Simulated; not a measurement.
# Scatterers in a linear Sn chain, part 2 of 5

Wanted: T(E), conductance and thermopower of the chain with each of a few defects.

DFT LDA, plane waves, PAW; relaxation of a chain's period (the session's first sound run).

So far. Step 2 (Relaxing the period): The cell's length comes to 2.660 Å with no moment.

## 3. The wire at its relaxed period

This step: DFT LDA, plane waves, PAW; channels and complex bands of a perfect chain.

At the relaxed period the Bloch states of the perfect chain are found at each energy: those that move forward count the open channels, and those that decay describe how a disturbance dies away inside the wire itself. An energy step of 0.035 eV is under the 0.039 eV that the program asks for its thermal average at 300 K.

input.yaml reads:

```yaml
crystal:
  lattice:
    - [7.5, 0.0, 0.0]
    - [0.0, 7.5, 0.0]
    - [0.0, 0.0, 2.6602017338]
  atoms:
    - { symbol: Sn, position: [0.5, 0.5, 0.0] }
kpoints:
  mp_grid: { grid: [1, 1, 31] }
scf:
  occupations: { method: fermi_dirac, width: 0.05 }
hamiltonian:
  xc: lda
output:
  transmission:
    e_range: [-2, 2]
    de: 0.035
    kmesh: [1, 1]
    reduced_basis: true
    leads: [[0, 0]]
```

Launch:

```console
dft run input.yaml --threads 4 --pin off --max-ram 8192MiB --backend cpu --events-out ev --progress --plain --runs-dir out
```

Numbers of over 12 decimals in the logs are rounded to 6 here.

The program printed:

```text
[...]
Crystal: 1 atoms, lattice volume = 149.636 Å³
Basis set: ecut = 420 eV, 3009 PW (Γ)
Bands: 11, of which v1, the nominal top of the filled ones, is band 7 counted from 1 (6 counted from 0)
Symmetry: 16 space group operations
[...]
k-points: 16 of 31
[...]
SCF iter   1: F=—  HF=-5877.868857 eV  |F-HF|=—  |Δ(HF+E_count)|=         —  Δρ=3.63e-3  dr2=1.44e-2  ethr=1.77e-3  ⟨swp⟩=6.0  Hψ=1274  notcnv=0
[...]
SCF iter   6: F=-5877.864539 eV  HF=-5877.864539 eV  |F-HF|=9.95e-9  |Δ(HF+E_count)|=   8.34e-8  Δρ=2.56e-6  dr2=2.37e-8  ethr=7.14e-10  ⟨swp⟩=5.1  Hψ=743  notcnv=0
SCF 1 converged in 6 iterations: F = -5877.864539 eV  dr2 = 2.37e-8
[...]
transmission: 4 of 24 steps passed
transmission: 8 of 24 steps passed
[...]
transmission: 24 of 24 steps passed
SCF converged after 6 iterations
Free energy (F): -5877.864539 eV
[...]
Internal energy: -5877.855491 eV  (E = F + TS)
E sigma→0 (E₀):  -5877.860015 eV
Entropy (-TS):   -0.009048 eV (-9.048 meV/atom)
Fermi energy:    -1.935417 eV
[...]
--- Band table (eV; the first three rows and the last of 16) ---
  k-point 0: bands = [... 3 lower, -22.9847, -22.9847, -10.5940, -2.8898, -2.8898, 1.2799, 2.5986, 3.8544]
  k-point 1: bands = [... 3 lower, -22.9890, -22.9890, -10.5724, -2.8641, -2.8641, 1.3012, 2.6202, 3.8754]
  k-point 2: bands = [... 3 lower, -23.0018, -23.0018, -10.5072, -2.7870, -2.7870, 1.3651, 2.6850, 3.9386]
  k-point 15: bands = [... 3 lower, -23.1084, -22.7702, -5.2269, -4.4286, 1.4828, 1.4828, 4.8918, 4.8918]
--- Transmission ---
  basis      : 497 plane waves across, 4 finite elements along
  points     : 1, standing for a mesh of 1 x 1
  filling    : by the input's occupations and mesh, since the crystals that have channels conduct as metals do. If one of these is a semiconductor, that mesh has misplaced its level
  energies   : 115 from -2.000000 to 1.990000 eV about the Fermi level, 0.035000 eV apart; the leads are filled to 0.000000 eV, and channels, transmission and decay are at -0.005000 eV
  crystal 0  : Sn1, at the sites [0, 0], period 2.6602 Å: whole cells are its period
    offset         : up to 0.0000 Å between an atom of the period and one for which it stands
    filled         : 20.3 meV over the level at which it is neutral
    channels       : 3.000000e0 a spin
    conductance    : 4.1323e14 S/m² at 300 K; may be off by some 0.0 % by where its bands' edges are placed, 0.0 % from the distance to neutral
```

Run time: 7.7 s. Hardware: 4 threads of Arm Neoverse V2, shared host; peak memory 0.47 GiB.

Reading the cycles: dr2 is the Hartree energy of the density residual (eV), the measure of convergence; HF is the Harris–Foulkes estimate of the energy, which meets the free energy F at convergence.

This step gave:

* channels at the energy nearest the Fermi level, one spin: 3
* conductance of the lead as this run defines it: 3.000 G₀
* band gap: 0 eV

Open channels of the lead, one spin against energy, zero at the Fermi level:

| energy (eV) | open channels of the lead, one spin |
| --- | --- |
| -2.0000 | 1 |
| -1.7550 | 1 |
| -1.5100 | 1 |
| -1.2650 | 1 |
| -0.9850 | 1 |
| -0.7400 | 3 |
| -0.4950 | 3 |
| -0.2500 | 3 |
| -0.0050 | 3 |
| 0.2400 | 3 |
| 0.4850 | 3 |
| 0.7650 | 3 |
| 1.0100 | 3 |
| 1.2550 | 3 |
| 1.5000 | 3 |
| 1.7450 | 3 |

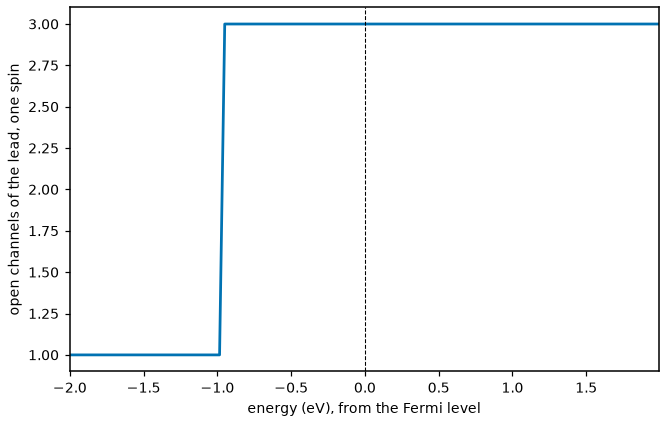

Open channels of the lead, one spin against energy.

The slowest values at each energy, most degenerate partners merged, listed up to 1.5 1/Å. The Im kz of the slowest decaying states by energy, zero at the Fermi level:

| energy (eV) | decay 1 (Å⁻¹) | decay 2 (Å⁻¹) | decay 3 (Å⁻¹) | decay 4 (Å⁻¹) |
| --- | --- | --- | --- | --- |
| -2.000 | 0.478 | 1.19 | 1.33 | 1.43 |
| -1.510 | 0.351 | 1.13 | 1.28 | 1.39 |
| -0.985 | 0.0827 | 1.07 | 1.22 | 1.35 |
| -0.495 | 1.00 | 1.16 | 1.30 | 1.32 |
| -0.005 | 0.935 | 1.11 | 1.26 | 1.27 |
| 0.485 | 0.861 | 1.04 | 1.21 | 1.22 |
| 1.010 | 0.774 | 0.974 | 1.15 | 1.16 |
| 1.500 | 0.682 | 0.903 | 1.09 | 1.11 |

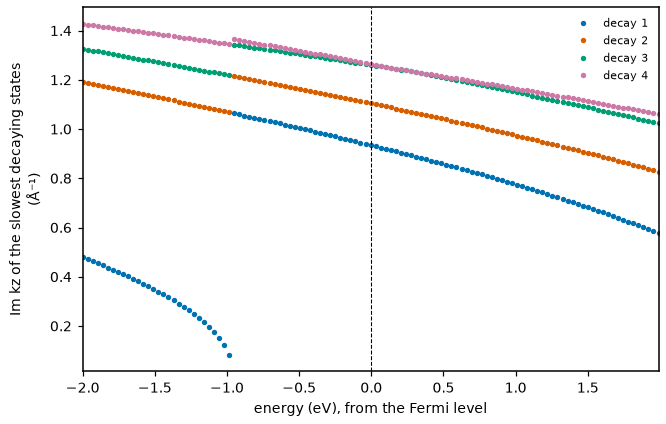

Im kz of the slowest decaying states, plotted against energy.

By hand: the program gives 4.1323 × 10^14 S/m² over the cell's cross-section of 56.25 Å² = 5.625 × 10^-19 m², so one cell conducts 2.324 × 10^-4 S. Divided by G0 = 2e²/h = 7.748 × 10^-5 S this is 3.00 G0, a resistance of 4.30 kΩ.

At the computed energy nearest the Fermi level there are 3 channels a spin, and the thermal average gives 3.00 G₀.

## 4. Relaxation of the scattering region, spin none, defect S placed at the side, bridge site

This step: DFT LDA, plane waves, PAW; relaxation of a junction in a chain, ends held.

System of this step: linear Sn chain, S placed at the side, bridge site. The cell holds 13 atoms: 12 Sn and 1 S. Its edges and angles: a = 7.500 Å, b = 7.500 Å, c = 31.922 Å, α = 90.0°, β = 90.0°, γ = 90.0°. Regions: held atoms, 7 atoms (7 Sn); free atoms, 6 atoms (5 Sn and 1 S). Vacuum lies along a and b. The structure's axis is c.

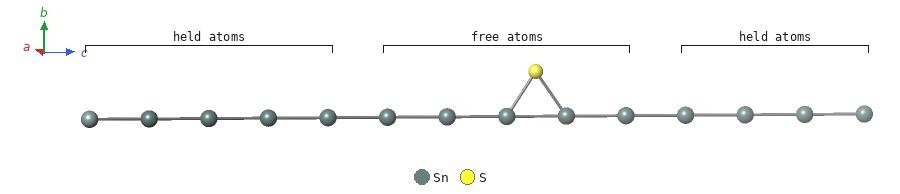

The cell of this step (tin teal, sulfur yellow). Some periodic images of atoms are drawn too.

6 atoms at the defect are free to relax, while 7 stay where the perfect chain has them, so that the ends still repeat as a lead.

input.yaml reads:

```yaml
crystal:
  lattice:
    - [7.5, 0.0, 0.0]
    - [0.0, 7.5, 0.0]
    - [0.0, 0.0, 31.9224208059]
  atoms:
    - { symbol: Sn, position: [0.5, 0.5, 0.0] }
    - { symbol: Sn, position: [0.5, 0.5, 0.083333333] }
    - { symbol: Sn, position: [0.5, 0.5, 0.166666667] }
    - { symbol: Sn, position: [0.5, 0.5, 0.25] }
    - { symbol: Sn, position: [0.5, 0.5, 0.333333333] }
    - { symbol: Sn, position: [0.5, 0.5, 0.416666667] }
    - { symbol: Sn, position: [0.5, 0.5, 0.5] }
    - { symbol: Sn, position: [0.5, 0.5, 0.583333333] }
    - { symbol: Sn, position: [0.5, 0.5, 0.666666667] }
    - { symbol: Sn, position: [0.5, 0.5, 0.75] }
    - { symbol: Sn, position: [0.5, 0.5, 0.833333333] }
    - { symbol: Sn, position: [0.5, 0.5, 0.916666667] }
    - { symbol: S, position: [0.5, 0.76434553, 0.540495049] }
kpoints:
  mp_grid: { grid: [1, 1, 2] }
scf:
  occupations: { method: fermi_dirac, width: 0.05 }
hamiltonian:
  xc: lda
relax:
  constraints: [{ sites: [0, 1, 2, 3, 9, 10, 11] }]
  f_tol: 0.03
  max_steps: 40
```

The program printed:

```text
[...]
Crystal: 13 atoms, lattice volume = 1795.636 Å³
Basis set: ecut = 420 eV, 35195 PW (Γ)
Bands: 105, of which v1, the nominal top of the filled ones, is band 87 counted from 1 (86 counted from 0)
Symmetry: 2 space group operations
[...]
k-points: 2
[...]
SCF iter   1: F=—  HF=-71404.827137 eV  |F-HF|=—  |Δ(HF+E_count)|=         —  Δρ=4.56e-3  dr2=2.07e0  ethr=1.77e-3  ⟨swp⟩=6.0  Hψ=773  notcnv=0
[...]
SCF iter   7: F=-71404.674637 eV  HF=-71404.674640 eV  |F-HF|=3.36e-6  |Δ(HF+E_count)|=   2.33e-6  Δρ=1.02e-5  dr2=4.80e-6  ethr=1.29e-8  ⟨swp⟩=5.0  Hψ=633  notcnv=0
SCF 1 converged in 7 iterations: F = -71404.674637 eV  dr2 = 4.80e-6
[...]
relax step   1: F+E_penalty+E_count = -71404.67463666 eV  Δ(F+E_penalty+E_count) = +0.000e0 eV  max|allowed force component| = 1.426e0 eV/Å  Δτ_max = 0.0000 Å  (7 SCF iters, dr2 threshold 2.25e-5 eV, accepted)
[...]
SCF iter   6: F=-71404.854484 eV  HF=-71404.854496 eV  |F-HF|=1.19e-5  |Δ(HF+E_count)|=   1.04e-5  Δρ=2.13e-5  dr2=1.86e-5  ethr=5.75e-8  ⟨swp⟩=4.0  Hψ=704  notcnv=0
SCF 2 converged in 6 iterations: F = -71404.854484 eV  dr2 = 1.86e-5
[...]
relax step   2: F+E_penalty+E_count = -71404.85448415 eV  Δ(F+E_penalty+E_count) = -1.798e-1 eV  max|allowed force component| = 6.990e-1 eV/Å  Δτ_max = 0.1913 Å  (6 SCF iters, dr2 threshold 1.00e-4 eV, accepted)
SCF iter   1: F=—  HF=-71405.006014 eV  |F-HF|=—  |Δ(HF+E_count)|=         —  Δρ=1.51e-3  dr2=7.83e-2  ethr=1.71e-3  ⟨swp⟩=6.0  Hψ=525  notcnv=0  defer=3
[...]
SCF iter   6: F=-71404.992415 eV  HF=-71404.992417 eV  |F-HF|=2.13e-6  |Δ(HF+E_count)|=   1.69e-6  Δρ=9.87e-6  dr2=3.49e-6  ethr=1.76e-8  ⟨swp⟩=5.0  Hψ=643  notcnv=0
SCF 3 converged in 6 iterations: F = -71404.992415 eV  dr2 = 3.49e-6
relax step   3: F+E_penalty+E_count = -71404.99241526 eV  Δ(F+E_penalty+E_count) = -1.379e-1 eV  max|allowed force component| = 2.114e-1 eV/Å  Δτ_max = 0.1949 Å  (6 SCF iters, dr2 threshold 3.05e-5 eV, accepted)
[... from here on, the SCF cycles and remarks between the steps are left out ...]
relax step   4: F+E_penalty+E_count = -71405.10262131 eV  Δ(F+E_penalty+E_count) = -1.102e-1 eV  max|allowed force component| = 2.115e-1 eV/Å  Δτ_max = 0.1966 Å  (6 SCF iters, dr2 threshold 4.09e-6 eV, accepted)
relax step   5: F+E_penalty+E_count = -71405.23181352 eV  Δ(F+E_penalty+E_count) = -1.292e-1 eV  max|allowed force component| = 2.512e-1 eV/Å  Δτ_max = 0.1959 Å  (7 SCF iters, dr2 threshold 4.09e-6 eV, accepted)
relax step   6: F+E_penalty+E_count = -71405.33778120 eV  Δ(F+E_penalty+E_count) = -1.060e-1 eV  max|allowed force component| = 2.612e-1 eV/Å  Δτ_max = 0.1952 Å  (6 SCF iters, dr2 threshold 6.31e-5 eV, accepted)
relax step   7: F+E_penalty+E_count = -71405.42897934 eV  Δ(F+E_penalty+E_count) = -9.120e-2 eV  max|allowed force component| = 1.942e-1 eV/Å  Δτ_max = 0.1951 Å  (6 SCF iters, dr2 threshold 6.82e-5 eV, accepted)
relax step   8: F+E_penalty+E_count = -71405.51269130 eV  Δ(F+E_penalty+E_count) = -8.371e-2 eV  max|allowed force component| = 1.703e-1 eV/Å  Δτ_max = 0.1965 Å  (6 SCF iters, dr2 threshold 2.08e-5 eV, accepted)
relax step   9: F+E_penalty+E_count = -71405.56306255 eV  Δ(F+E_penalty+E_count) = -5.037e-2 eV  max|allowed force component| = 1.304e-1 eV/Å  Δτ_max = 0.1951 Å  (6 SCF iters, dr2 threshold 1.60e-5 eV, accepted)
relax step  10: F+E_penalty+E_count = -71405.59666509 eV  Δ(F+E_penalty+E_count) = -3.360e-2 eV  max|allowed force component| = 1.625e-1 eV/Å  Δτ_max = 0.1953 Å  (6 SCF iters, dr2 threshold 9.95e-6 eV, accepted)
relax step  11: F+E_penalty+E_count = -71405.60506079 eV  Δ(F+E_penalty+E_count) = -8.396e-3 eV  max|allowed force component| = 9.807e-2 eV/Å  Δτ_max = 0.1041 Å  (5 SCF iters, dr2 threshold 1.55e-5 eV, accepted)
relax step  12: F+E_penalty+E_count = -71405.60448821 eV  Δ(F+E_penalty+E_count) = +5.726e-4 eV  max|allowed force component| = 2.324e-1 eV/Å  Δτ_max = 0.1207 Å  (6 SCF iters, dr2 threshold 3.50e-6 eV, rejected (line search))
relax step  13: F+E_penalty+E_count = -71405.60983425 eV  Δ(F+E_penalty+E_count) = -4.773e-3 eV  max|allowed force component| = 3.059e-2 eV/Å  Δτ_max = 0.0583 Å  (8 SCF iters, accepted)
relax step  14: F+E_penalty+E_count = -71405.60885485 eV  Δ(F+E_penalty+E_count) = +9.794e-4 eV  max|allowed force component| = 1.687e-1 eV/Å  Δτ_max = 0.0654 Å  (7 SCF iters, rejected (line search))
relax step  15: F+E_penalty+E_count = -71405.61108413 eV  Δ(F+E_penalty+E_count) = -1.250e-3 eV  max|allowed force component| = 1.770e-2 eV/Å  Δτ_max = 0.0327 Å  (7 SCF iters, accepted)
relax step  16: F+E_penalty+E_count = -71405.61196957 eV  Δ(F+E_penalty+E_count) = -8.854e-4 eV  max|allowed force component| = 7.358e-3 eV/Å  Δτ_max = 0.0492 Å  (7 SCF iters, accepted)
relax step  17: F+E_penalty+E_count = -71405.61250886 eV  Δ(F+E_penalty+E_count) = -5.393e-4 eV  max|allowed force component| = 2.015e-2 eV/Å  Δτ_max = 0.0732 Å  (8 SCF iters, accepted)
SCF iter   1: F=—  HF=-71405.613472 eV  |F-HF|=—  |Δ(HF+E_count)|=         —  Δρ=3.64e-4  dr2=3.03e-3  ethr=1.14e-5  ⟨swp⟩=3.0  Hψ=532  notcnv=0  defer=11
[...]
SCF iter   6: F=-71405.612617 eV  HF=-71405.612617 eV  |F-HF|=5.67e-8  |Δ(HF+E_count)|=   1.62e-7  Δρ=1.62e-6  dr2=9.44e-8  ethr=5.75e-11  ⟨swp⟩=4.0  Hψ=918  notcnv=0
SCF 18 converged in 6 iterations: F = -71405.612617 eV  dr2 = 9.44e-8
relax step  18: F+E_penalty+E_count = -71405.61261716 eV  Δ(F+E_penalty+E_count) = -1.083e-4 eV  max|allowed force component| = 8.810e-3 eV/Å  Δτ_max = 0.0372 Å  (6 SCF iters, accepted)
SCF converged after 6 iterations
Free energy (F): -71405.612617 eV
[...]
Internal energy: -71405.512223 eV  (E = F + TS)
E sigma→0 (E₀):  -71405.562420 eV
Entropy (-TS):   -0.100395 eV (-7.723 meV/atom)
Fermi energy:    -1.731155 eV
[...]
--- Forces (eV/Å), atoms counted from 1 ---
  atom   1  Sn     0.00000000     0.04701152     0.00166627
  atom   2  Sn     0.00000000    -0.02559285     0.25858184
  atom   3  Sn     0.00000000     0.18491411    -0.10467294
  atom   4  Sn     0.00000000    -0.18740964     0.60153848
  atom   5  Sn     0.00000000    -0.00010419    -0.00880959
  atom   6  Sn     0.00000000    -0.00638745     0.00425101
  atom   7  Sn     0.00000000     0.00667832    -0.00747399
  atom   8  Sn     0.00000000    -0.00581880     0.00378541
  atom   9  Sn     0.00000000     0.00871465     0.00494724
  atom  10  Sn     0.00000000     0.00698138    -0.54166708
  atom  11  Sn     0.00000000    -0.08728957    -0.00142273
  atom  12  Sn     0.00000000     0.05624448    -0.21176107
  atom  13  S      0.00000000     0.00203060     0.00097810
  max |Σ_I F_I| component: 5.91e-5 eV/Å
--- Relaxed structure (18 steps of the walk, 16 accepted, 0 SCFs on fresh bases) ---
  F+E_penalty+E_count = -71405.61261716 eV   max|allowed force component| = 8.810e-3 eV/Å
  atoms:
    - { symbol: Sn, position: [0.5, 0.5, 0.0] }
    - { symbol: Sn, position: [0.5, 0.5, 0.083333333] }
    - { symbol: Sn, position: [0.5, 0.5, 0.166666667] }
    - { symbol: Sn, position: [0.5, 0.5, 0.25] }
    - { symbol: Sn, position: [0.5, 0.599414, 0.333608] }
    - { symbol: Sn, position: [0.5, 0.681587, 0.415736] }
    - { symbol: Sn, position: [0.5, 0.444417, 0.487969] }
    - { symbol: Sn, position: [0.5, 0.421648, 0.590155] }
    - { symbol: Sn, position: [0.5, 0.614471, 0.670284] }
    - { symbol: Sn, position: [0.5, 0.5, 0.75] }
    - { symbol: Sn, position: [0.5, 0.5, 0.833333333] }
    - { symbol: Sn, position: [0.5, 0.5, 0.916666667] }
    - { symbol: S, position: [0.5, 0.676071, 0.542471] }
```

It took 69 s on 4 threads; peak memory 2.1 GiB.

Step by step:

| step | energy less that of the first step (eV) | largest force component (eV/Å) |
| --- | --- | --- |
| 1 | 0.0000 | 1.4263 |
| 2 | -0.1798 | 0.6990 |
| 3 | -0.3178 | 0.2114 |
| 4 | -0.4280 | 0.2115 |
| 5 | -0.5572 | 0.2512 |
| 6 | -0.6631 | 0.2612 |
| 7 | -0.7543 | 0.1942 |
| 8 | -0.8381 | 0.1703 |
| 9 | -0.8884 | 0.1304 |
| 10 | -0.9220 | 0.1625 |
| 11 | -0.9304 | 0.0981 |
| 12 | -0.9299 | 0.2324 |
| 13 | -0.9352 | 0.0306 |
| 14 | -0.9342 | 0.1687 |
| 15 | -0.9364 | 0.0177 |
| 16 | -0.9373 | 0.0074 |
| 17 | -0.9379 | 0.0202 |
| 18 | -0.9380 | 0.0088 |

Relaxation steps 12, 14 were tried and not accepted.

Forces are held to the 2 operations that the run works with; a distortion that breaks them can't arise in this run.

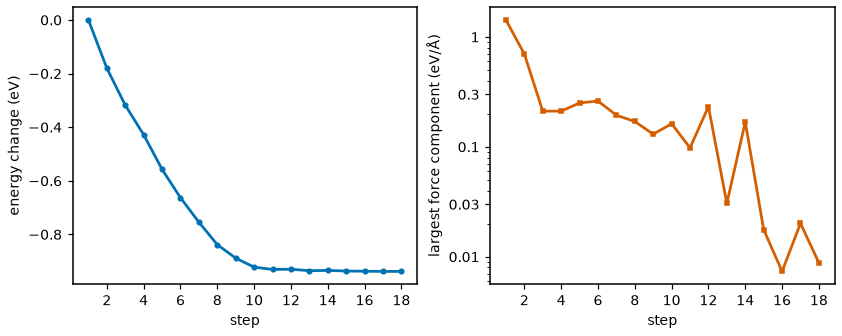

Energy and largest force along the relaxation.

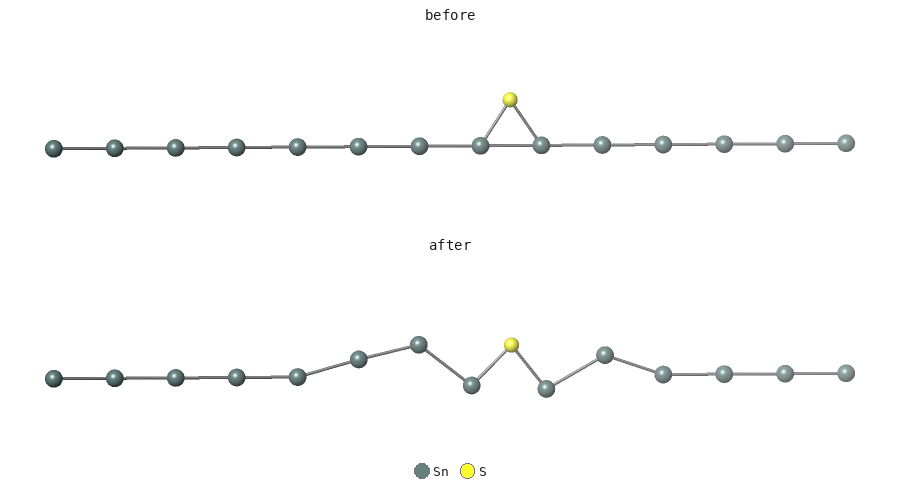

Before and after, at one scale.

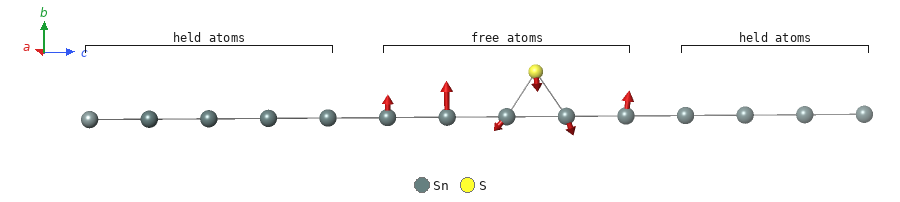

Displacements in the relaxation, scaled; the longest in the cell stands for 1.36 Å. Some periodic images of atoms are drawn too.

The atoms that moved most (Å):

| atom | dx | dy | dz | length |
| --- | --- | --- | --- | --- |
| Sn6 | 0.000 | 1.362 | -0.030 | 1.362 |
| Sn9 | 0.000 | 0.859 | 0.115 | 0.866 |
| Sn5 | 0.000 | 0.746 | 0.009 | 0.746 |
| S13 | 0.000 | -0.662 | 0.063 | 0.665 |
| Sn8 | 0.000 | -0.588 | 0.218 | 0.627 |
| Sn7 | 0.000 | -0.417 | -0.384 | 0.567 |

Numbers from this step:

| Item | Value |
| --- | --- |
| energy at zero smearing | -71405.5624 eV |

The largest force component on a free atom ends at 0.009 eV/Å, under the limit of 0.03. S ends nearest to Sn at 2.44 Å and Sn at 2.46 Å. 5 atoms of the wire itself, hydrogen apart, moved by over 0.45 Å, up to 1.36 Å.

[end of part 2 of 5]

[Logs are printed without paths, hosts, clocks, repeated set-up lines and the standing remarks that a program may print on its own settings, such as how far it seeks lower states.]

[Hosts, paths, dates, database ids (printed as entryN), source tags and the programs' standing remarks are cut or masked in the printed files.]
